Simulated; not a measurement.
Single-point calculation, with input and output: VCd₃

System: VCd₃ (4 atoms in the cell).
Method: DFT PBE, scalar-relativistic, plane waves, PAW, spin-polarised.

The structure was made by swapping elements on the sites of another compound; it need not be a known phase. It belongs to a series of runs on one base structure; here: BiF3 (D0_3) type (Fm-3m, No. 225). Figures and captions count atoms from 1; the log counts them from 0 in places.

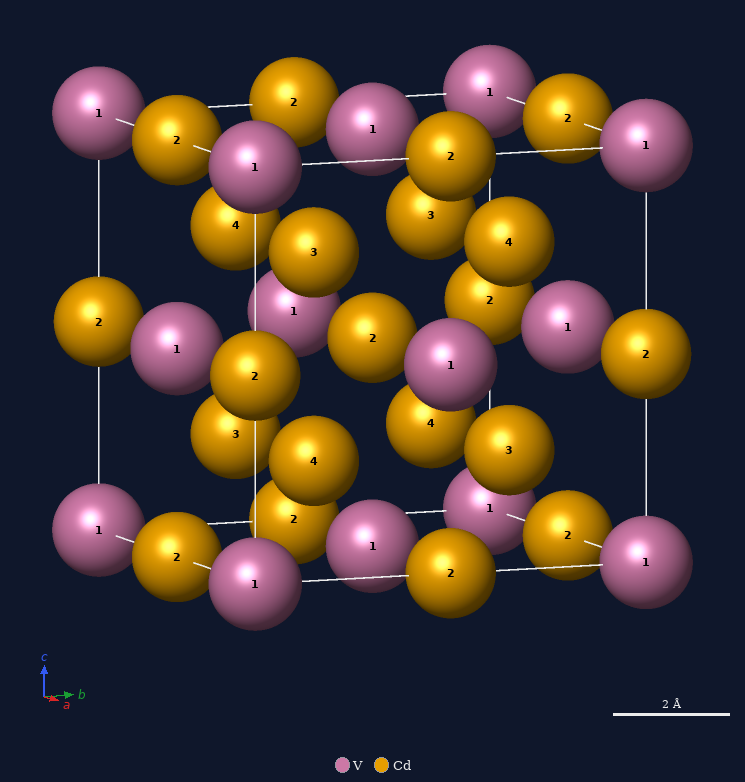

*The structure (spheres-only view of the cell 4 times as large as that of the calculation, set on its symmetry axes, seen slightly off an axis; atoms are numbered from 1 in the order of the input).*

## Summary

- outcome: converged
- space group (tolerance 0.01 Å): Fm-3m (225)
- electrons treated: 73
- free energy: −27674.0427 eV
- Fermi energy: 11.570 eV
- gap on the k-point mesh: none (metallic)
- net moment of the cell: 3.15 μB
- integrated absolute moment: 3.53 μB
- pressure: −7.31 GPa
- largest force (length of the vector): under 0.001 eV/Å
- hardware: 1 thread of Arm Neoverse V2, 24 GiB of memory available, shared host
- wall time: 8.3 s
- peak memory: 0.37 GiB

## Remarks

The cell is under a tension of 7.3 GPa at this level, so it is not at its equilibrium volume.

## The input
```yaml
crystal:
  lattice:
    - [0.0, 3.6406314696, 3.6406314696]
    - [3.6406314696, 0.0, 3.6406314696]
    - [3.6406314696, 3.6406314696, 0.0]
  atoms:
    - { symbol: V, position: [0.0, 0.0, 0.0], spin: 2.0 }
    - { symbol: Cd, position: [0.5, 0.5, 0.5] }
    - { symbol: Cd, position: [0.25, 0.25, 0.25] }
    - { symbol: Cd, position: [0.75, 0.75, 0.75] }
basis:
  ecutwfc: 420
kpoints:
  mp_grid: { grid: [4, 4, 4] }
hamiltonian:
  xc: pbe
scf:
  occupations: { method: gaussian, width: 0.1 }
  lower_state_search: "off"
output:
  forces: true
  stress: true
  eigenvalues: true
  populations: true
magnetization:
  spin_polarized: true
```

Launch command:
```bash
dft run input.yaml --threads 1 --pin off --max-ram 2560MiB --backend cpu --events-out ev --progress --plain --runs-dir out
```

## Output
```
Engine: dft, aarch64-unknown-linux-gnu
Pseudopotentials: kind: paw
Pseudopotential: V, paw, valence charge 13, recommended cutoff 420 eV (normal), V.paw
Pseudopotential: Cd, paw, valence charge 20, recommended cutoff 420 eV (normal), Cd.paw
Functional definition: PBE
  parameter kappa = 0.804
  parameter beta = 0.06672455060314922
  exchange = pbe_x(kappa = kappa, mu = beta*pi^2/3)
  correlation = pbe_c(beta = beta)
Crystal: 4 atoms, lattice volume = 96.507 Å³
Basis set: ecut = 420 eV, 1917 PW (Γ), exchange–correlation on 72×72×72 points (8 copies of the dense FFT grid, shifted against one another)
Bands: 45, of which v1, the nominal top of the filled ones, is band 37 counted from 1 (36 counted from 0)
Symmetry: 48 space group operations
Space group: Fm-3m (ITA 225), of the structure as read, at distance tolerance 4.6e-5 Å
Magnetic group: BNS 225.116 (UNI 1618), of the structure as read, at distance tolerance 4.6e-5 Å
k-points: 8 of 64
Non-local potential: V, projectors of the file, l = 0: 3, l = 1: 2, l = 2: 3, l = 3: 1
Non-local potential: Cd, projectors of the file, l = 0: 3, l = 1: 2, l = 2: 2, l = 3: 1
PAW form: soft (Blöchl's): semilocal exchange-correlation on the pseudo side does not see the compensation charge
PAW one-centre angular grid: V, 590 points (default); XC on 64 Gauss nodes
PAW one-centre angular grid: Cd, 590 points (default); XC on 64 Gauss nodes
Initial density: superposition of atomic densities (chi_scale 0.1, normalization cell)
Starting moments: Σ|m| = 2 μB on 1 of 4 sites
Initial wavefunctions: pseudopotential atomic-orbital guess
Functional: x = pbe(κ = 0.804, μ = 0.2195149727645171), c = pbe(β = 0.06672455060314922)
SCF iter   1: F=—  HF=-27675.403843 eV  |F-HF|=—  |Δ(HF+E_count)|=         —  Δρ=8.92e-2 (↑8.92e-2 ↓2.04e-2)  dr2=1.72e1  dr2_m=1.47e0  M=3.568 μB ∫|m|=3.771 μB  β_m=1.00  ethr=3.10e-3  ⟨swp⟩=5.6  Hψ=2241  notcnv=0
preconditioner: auto → Kerker (q_TF=auto, 2.604 Å⁻¹)  [metal: Δε(μ)=0.085 eV  Ē_g=8.693 eV  σ=0.100 eV  W_gap=0.45  n_scr=26 (ndim 8)  ℏωp=24.2 eV  f_vac=0.000  D(μ)=5.38/eV (n_scr^D=58)]
spin=Collinear: Kerker preconditioning applied to the charge; magnetization (m = ρ↑ − ρ↓) channel mixes plain (no charge-response kernel on spin).
SCF iter   2: F=—  HF=-27674.068475 eV  |F-HF|=—  |Δ(HF+E_count)|=    1.34e0  Δρ=2.66e-2 (↑2.66e-2 ↓1.11e-2)  dr2=7.73e-1  dr2_m=2.07e-1  M=3.021 μB ∫|m|=3.378 μB  β_m=0.30  ethr=3.10e-3  ⟨swp⟩=2.8  Hψ=1384  notcnv=0  defer=32
SCF iter   3: F=—  HF=-27674.065386 eV  |F-HF|=—  |Δ(HF+E_count)|=   3.09e-3  Δρ=1.13e-2 (↑1.13e-2 ↓8.26e-3)  dr2=5.89e-1  dr2_m=2.88e-2  M=3.183 μB ∫|m|=3.558 μB  β_m=1.00  ethr=1.06e-3  ⟨swp⟩=2.0  Hψ=984  notcnv=0  defer=32
SCF iter   4: F=—  HF=-27674.016782 eV  |F-HF|=—  |Δ(HF+E_count)|=   4.86e-2  Δρ=8.44e-3 (↑8.44e-3 ↓3.97e-3)  dr2=8.07e-2  dr2_m=1.60e-2  M=3.038 μB ∫|m|=3.424 μB  β_m=0.30  ethr=8.06e-4  ⟨swp⟩=2.2  Hψ=1193  notcnv=0  defer=32
SCF iter   5: F=—  HF=-27674.029025 eV  |F-HF|=—  |Δ(HF+E_count)|=   1.22e-2  Δρ=2.97e-3 (↑2.97e-3 ↓1.78e-3)  dr2=2.12e-2  dr2_m=6.94e-4  M=3.148 μB ∫|m|=3.533 μB  β_m=1.00  ethr=1.11e-4  ⟨swp⟩=3.0  Hψ=1438  notcnv=0  defer=32
SCF iter   6: F=—  HF=-27674.034447 eV  |F-HF|=—  |Δ(HF+E_count)|=   5.42e-3  Δρ=1.89e-3 (↑1.89e-3 ↓1.12e-3)  dr2=2.61e-3  dr2_m=1.56e-3  M=3.110 μB ∫|m|=3.497 μB  β_m=0.30  ethr=2.90e-5  ⟨swp⟩=2.0  Hψ=1020  notcnv=0  defer=32
SCF iter   7: F=—  HF=-27674.038769 eV  |F-HF|=—  |Δ(HF+E_count)|=   4.32e-3  Δρ=1.04e-3 (↑1.04e-3 ↓6.09e-4)  dr2=4.14e-3  dr2_m=7.88e-5  M=3.150 μB ∫|m|=3.535 μB  β_m=1.00  ethr=3.58e-6  ⟨swp⟩=2.0  Hψ=1118  notcnv=0  defer=32
SCF iter   8: F=—  HF=-27674.040765 eV  |F-HF|=—  |Δ(HF+E_count)|=   2.00e-3  Δρ=4.60e-4 (↑4.46e-4 ↓4.60e-4)  dr2=1.31e-3  dr2_m=7.11e-6  M=3.151 μB ∫|m|=3.535 μB  β_m=1.00  ethr=3.58e-6  ⟨swp⟩=1.9  Hψ=719  notcnv=0  defer=32
SCF iter   9: F=—  HF=-27674.041780 eV  |F-HF|=—  |Δ(HF+E_count)|=   1.01e-3  Δρ=1.20e-3 (↑1.20e-3 ↓1.98e-4)  dr2=1.51e-3  dr2_m=4.16e-4  M=3.126 μB ∫|m|=3.512 μB  β_m=0.30  ethr=1.80e-6  ⟨swp⟩=2.0  Hψ=749  notcnv=0  defer=32
SCF iter  10: F=—  HF=-27674.042148 eV  |F-HF|=—  |Δ(HF+E_count)|=   3.68e-4  Δρ=1.77e-4 (↑1.77e-4 ↓6.11e-5)  dr2=1.62e-5  dr2_m=1.17e-5  M=3.139 μB ∫|m|=3.524 μB  β_m=1.00  ethr=1.80e-6  ⟨swp⟩=1.6  Hψ=717  notcnv=0  defer=32
SCF iter  11: F=—  HF=-27674.042487 eV  |F-HF|=—  |Δ(HF+E_count)|=   3.39e-4  Δρ=5.94e-5 (↑5.94e-5 ↓5.80e-5)  dr2=8.18e-6  dr2_m=7.05e-7  M=3.140 μB ∫|m|=3.524 μB  β_m=1.00  ethr=2.22e-8  ⟨swp⟩=2.0  Hψ=1107  notcnv=0  defer=32
SCF iter  12: F=—  HF=-27674.042587 eV  |F-HF|=—  |Δ(HF+E_count)|=   1.01e-4  Δρ=4.60e-5 (↑4.60e-5 ↓3.62e-5)  dr2=4.17e-7  dr2_m=1.31e-6  M=3.142 μB ∫|m|=3.526 μB  β_m=0.30  ethr=1.12e-8  ⟨swp⟩=2.0  Hψ=1154  notcnv=0  defer=32
Mixer restart at iter 12: flushing history
spin-set hold released at iteration 12 (settled: charge residual and site-moment steps within their bounds): the magnetisation degrees of freedom join the quasi-Newton model from the next iteration; the mixer history was flushed
SCF iter  13: F=—  HF=-27674.042642 eV  |F-HF|=—  |Δ(HF+E_count)|=   5.49e-5  Δρ=1.03e-4 (↑1.03e-4 ↓3.42e-5)  dr2=7.56e-6  dr2_m=3.92e-6  M=3.143 μB ∫|m|=3.527 μB  β_m=0.65  ethr=5.72e-10  ⟨swp⟩=2.1  Hψ=1119  notcnv=0  defer=32
SCF iter  14: F=—  HF=-27674.042701 eV  |F-HF|=—  |Δ(HF+E_count)|=   5.88e-5  Δρ=1.97e-4 (↑1.97e-4 ↓2.30e-5)  dr2=5.39e-5  dr2_m=7.70e-6  M=3.141 μB ∫|m|=3.525 μB  β_m=0.52  ethr=5.72e-10  ⟨swp⟩=3.0  Hψ=1487  notcnv=0  defer=32
SCF iter  15: F=—  HF=-27674.042698 eV  |F-HF|=—  |Δ(HF+E_count)|=   3.54e-6  Δρ=4.28e-5 (↑4.28e-5 ↓1.17e-5)  dr2=1.05e-6  dr2_m=5.91e-7  M=3.145 μB ∫|m|=3.528 μB  β_m=0.76  ethr=5.72e-10  ⟨swp⟩=2.3  Hψ=1169  notcnv=0  defer=32
SCF iter  16: F=—  HF=-27674.042698 eV  |F-HF|=—  |Δ(HF+E_count)|=   5.95e-7  Δρ=1.86e-5 (↑1.86e-5 ↓2.61e-6)  dr2=3.74e-7  dr2_m=6.51e-8  M=3.145 μB ∫|m|=3.528 μB  β_m=0.88  ethr=5.72e-10  ⟨swp⟩=2.0  Hψ=1155  notcnv=0  defer=32
SCF iter  17: F=—  HF=-27674.042698 eV  |F-HF|=—  |Δ(HF+E_count)|=   8.46e-8  Δρ=1.04e-5 (↑1.04e-5 ↓1.42e-6)  dr2=1.56e-7  dr2_m=1.96e-8  M=3.145 μB ∫|m|=3.528 μB  β_m=0.80  ethr=5.12e-10  ⟨swp⟩=1.4  Hψ=708  notcnv=0  defer=32
SCF iter  18: F=-27674.042698 eV  HF=-27674.042698 eV  |F-HF|=7.06e-10  |Δ(HF+E_count)|=   4.06e-9  Δρ=1.26e-6 (↑1.26e-6 ↓3.62e-7)  dr2=1.77e-9  dr2_m=3.28e-10  M=3.145 μB ∫|m|=3.528 μB  ethr=1.37e-10  ⟨swp⟩=8.9  Hψ=2527  notcnv=0
SCF 1 converged in 18 iterations: F = -27674.042698 eV  dr2 = 1.77e-9
  greatest PAW one-centre occupation: 1.000 electrons in one spin orbital (limit 2), on the Cd atom at site 3 (counted from 0), in its partial waves of l = 0
```

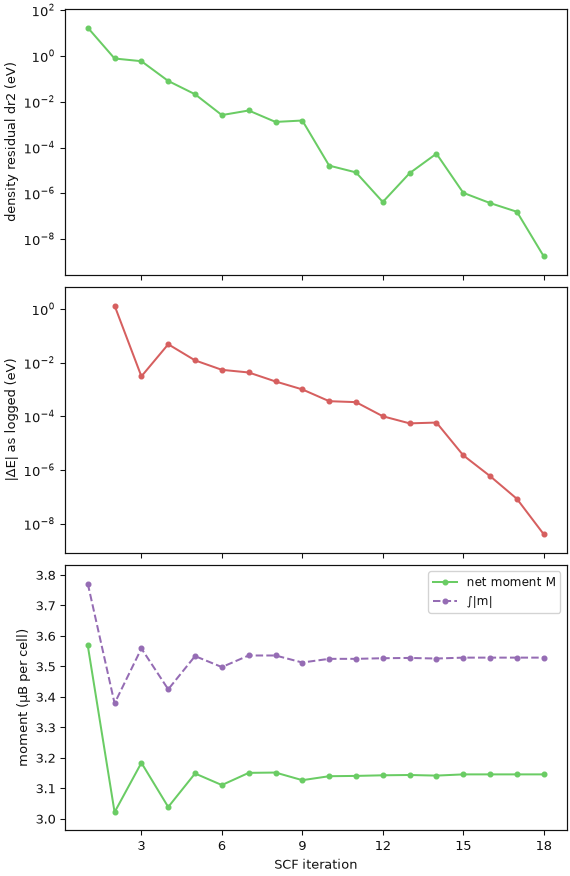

*Convergence of the self-consistent field: density residual dr2, size of the energy change and magnetic moment against the SCF iteration.*

The residual falls unevenly and jumps up by a factor of two or more 2 times on the way down. The net moment goes from 3.6 to 3.1 μB per cell.

```
SCF converged after 18 iterations
Magnetization: 3.1452 μB (38.0726 up, 34.9274 down)
Absolute magnetization: 3.5342 μB (∫|ρ↑−ρ↓|, with the PAW one-centre terms)
Spin contamination: 0.1962 ħ² per cell (⟨S²⟩ above its minimum at these occupations)
Per-site moments (μB) at R_I (Å): [(2.9327367852282094, 1.3005627271274032), (-0.053157106024833485, 1.3005627271274032), (-0.02041300103214668, 1.3005627271274032), (-0.02041300103214671, 1.3005627271274032)]
Free energy (F): -27674.042698 eV
Harris-Foulkes:  -27674.042698 eV  (|F-HF|=7.06e-10)
Internal energy: -27674.023703 eV  (E = F + TS)
E sigma→0 (E₀):  -27674.033201 eV
Entropy (-TS):   -0.018995 eV (-4.749 meV/atom)
Fermi energy:    11.570373 eV
--- Per-component energies (eV) ---
  E_band       = -1554.565985
  E_kinetic    = 1841.500505
  E_local      = -10853.270679  (includes V_loc(G=0)·N_el)
  E_nonlocal   = 58.347096
  E_hartree    = 5021.427131
  E_xc         = -656.013026
  E_vxc        = -823.927184  (∫ρ·V_xc dr)
  E_paw        = -13363.753062  (= ΣΔE_a)
  E_vpaw       = -1820.068436  (= ΣTr[D̂ρ^β])
  E_aug_tail   = 0.000317  (compensation charges beyond the density's cutoff)
  E_ewald      = -9722.261985
  E_smearing   = -0.018995  (= −TS)
  E_closure    = -0.000000  (closes the sum)
  Σ components = -27674.042698   (vs F -27674.042698, Δ=0.00e0)
--- Forces (eV/Å), atoms counted from 1 ---
  atom   1  V     -0.00000000     0.00000000     0.00000000
  atom   2  Cd     0.00000000    -0.00000000     0.00000000
  atom   3  Cd     0.00000000     0.00000000     0.00000000
  atom   4  Cd     0.00000000     0.00000000     0.00000000
  max |Σ_I F_I| component: 1.45e-18 eV/Å
--- Stress (GPa, compression-positive) ---
       -7.305307       0.000000      -0.000000
        0.000000      -7.305307       0.000000
        0.000000       0.000000      -7.305307
  P = ⅓ Tr σ = -7.3053 GPa (-73.053 kbar)
--- Band table (eV; the first three rows and the last of 16) ---
  k-point 0 ↑: bands = ["-91.2576", "-91.1045", "-91.1043", "-53.3076", "-52.3075", "-52.3075", "-52.3075", "-52.1514", "-52.1514", "-52.1514", "-52.1493", "-52.1493", "-52.1493", "-27.1910", "-27.1910", "-27.1910", "2.5288", "2.5288", "2.6895", "2.6895", "2.6895", "2.8355", "2.8355", "2.8355", "3.2087", "3.2087", "3.3011", "3.3011", "3.3011", "3.3276", "3.3276", "3.9942", "10.4949", "10.4949", "10.4949", "11.2323", "11.2323", "12.5389", "13.7539", "14.2505", "14.2505", "14.2505", "15.1379", "15.1379", "15.1379"]
  k-point 1 ↑: bands = ["-91.2576", "-91.1045", "-91.1043", "-53.3076", "-52.3075", "-52.3075", "-52.3074", "-52.1511", "-52.1511", "-52.1510", "-52.1498", "-52.1496", "-52.1496", "-27.1911", "-27.1910", "-27.1910", "2.6075", "2.6075", "2.6094", "2.6337", "2.6337", "2.9186", "2.9186", "2.9981", "3.1667", "3.1667", "3.1708", "3.2316", "3.2316", "3.3512", "3.3512", "4.5991", "9.0172", "10.5163", "10.5163", "11.1061", "11.1061", "11.6152", "12.6990", "13.6994", "13.6994", "14.2592", "14.6429", "14.6429", "15.7143"]
  k-point 2 ↑: bands = ["-91.2576", "-91.1044", "-91.1044", "-53.3076", "-52.3076", "-52.3076", "-52.3074", "-52.1505", "-52.1505", "-52.1505", "-52.1503", "-52.1501", "-52.1501", "-27.1913", "-27.1910", "-27.1910", "2.5859", "2.5859", "2.6408", "2.7367", "2.7367", "2.9666", "2.9879", "2.9879", "3.0563", "3.0563", "3.1044", "3.2108", "3.2108", "3.3497", "3.3497", "6.3333", "6.5013", "10.4052", "10.4052", "11.0237", "11.2002", "11.2002", "12.3424", "13.3728", "13.3728", "14.1107", "14.1107", "14.2716", "18.6195"]
  k-point 7 ↓: bands = ["-91.2558", "-91.0942", "-91.0942", "-52.3073", "-52.3071", "-52.3071", "-52.1435", "-52.1431", "-52.1422", "-52.1422", "-52.1413", "-52.1413", "-50.6056", "-24.5061", "-24.5061", "-24.5060", "2.5547", "2.5547", "2.5709", "2.6619", "2.7496", "2.9400", "2.9400", "2.9834", "3.0829", "3.1207", "3.1475", "3.1475", "3.2829", "3.2829", "3.4192", "7.7131", "7.9354", "7.9354", "9.3350", "12.8459", "12.8459", "13.4457", "13.5151", "13.9469", "15.2670", "15.8383", "15.8383", "16.5492", "19.6261"]
--- Löwdin populations: 4 sites ---
  site symbol       q [e]    m [muB]
     0      V     13.1992     3.4664
     1     Cd     19.3520    -0.0718
     2     Cd     19.3870    -0.0717
     3     Cd     19.3870    -0.0717
  spilling = 0.022941 (of n_electrons = 73.000000)
```

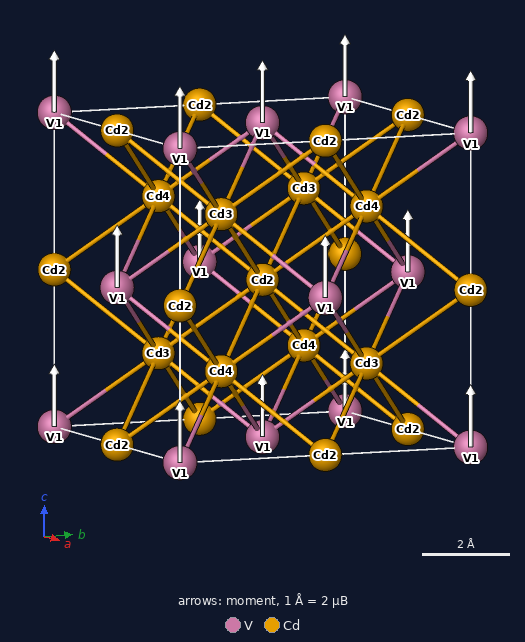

*Magnetic moments of the sites as white arrows (ball-and-stick view of the cell 4 times as large as that of the calculation, set on its symmetry axes, seen slightly off an axis; atoms are numbered from 1 in the order of the input); small moments hardly show. The run is collinear, so the axis drawn is arbitrary.*

Site moments: V1 (2.93 μB); Cd2 (−0.05 μB). They are counted near the atoms and needn't add up to the moment of the cell.

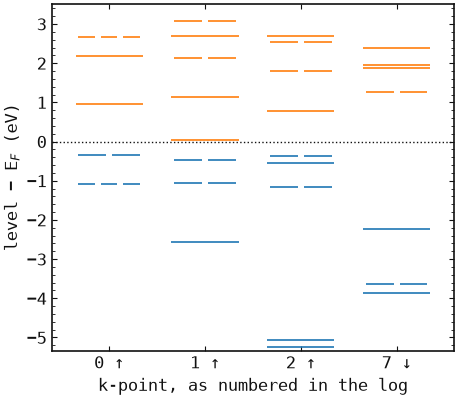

*Kohn–Sham levels near the Fermi level (dotted) at the few k-points that the log prints; levels within 0.02 eV of each other stand side by side.*

The system is metallic on the full mesh.
